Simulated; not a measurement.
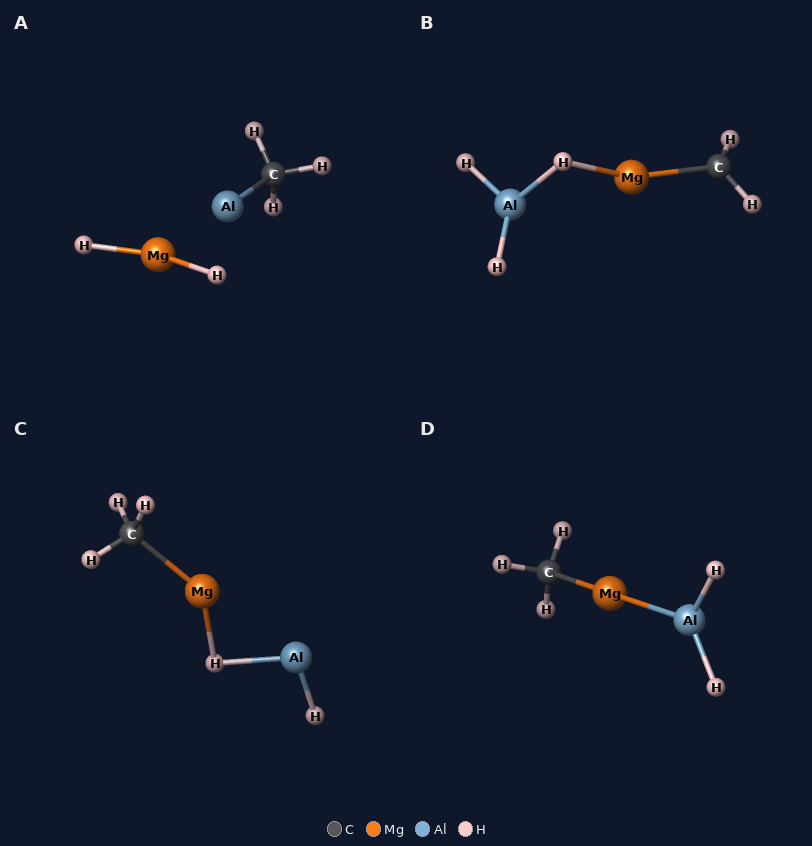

4 stationary structures of one formula. Geometries: PBE-D4/def2-SVP. Electronic energies: PBE-D4/def2-SVP, without zero-point energy. No frequency run is at hand to confirm each as a minimum. Each is one conformer, not always the lowest.

> Which is lowest in energy, and by how much?

D is lowest; C lies 12.1 kcal/mol above it, A lies 18.3 kcal/mol above it, B lies 60.3 kcal/mol above it.

Cost: 4 timed runs behind this (inputs of 8 atoms) needed 7 to 38 s of wall time each, on 2 threads of Arm Neoverse V1. The hosts were shared, and the program was a development build.
